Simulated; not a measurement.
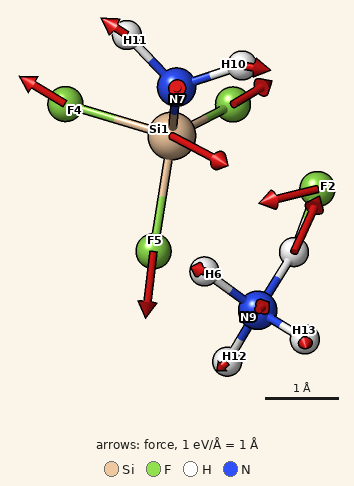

Starting geometry of SiN2H6F4 with the computed forces as red arrows. A ball-and-stick model, seen from a free direction.

The reaction that was planned forms Si1–N7, H6–N9, F2–H8 and breaks Si1–F2, H6–N7, H8–N9 (atoms numbered from 1 in input order).

Level of theory: RKS PBE0-D4/def2-SVP. Set-up: held fixed: the distance between atoms 1 (Si) and 7 (N), the distance between atoms 6 (H) and 9 (N), the distance between atoms 2 (F) and 8 (H), the distance between atoms 1 (Si) and 2 (F), the distance between atoms 6 (H) and 7 (N), the distance between atoms 8 (H) and 9 (N), counting from 1; force threshold 0.04 eV/Å; at most 150 steps.

Question: Is this structure relaxed? If not, where do the atoms go?

Answer: It isn't relaxed: the largest force vector, on the Si atom, is 1.34 eV/Å. The final displacements have little in common with the starting forces (cosine between the two patterns 0.11). The atom that moves furthest after the best rigid fit is an H atom (0.34 Å). Largest moves by element: H 0.34 Å, F 0.18 Å, N 0.07 Å, Si 0.07 Å. Some distances before and after: F–Si 1.585 → 1.605 Å, F–Si 1.609 → 1.628 Å, H–N 1.015 → 1.022 Å. Bond angles that change, for instance: F–Si–N 111.1° → 116.0°, H–N–H 109.8° → 113.2°, F–Si–N 127.6° → 124.2°. The energy falls by 8.50 kJ/mol in 5 geometry steps. Largest force component left free by the constraints: 0.72 eV/Å at the start, 0.015 eV/Å at the end. The run took roughly 40 core-seconds on a shared host.

Hardware: 4 threads of AMD EPYC 7R13. The machine was shared with other jobs. The program was a development build.
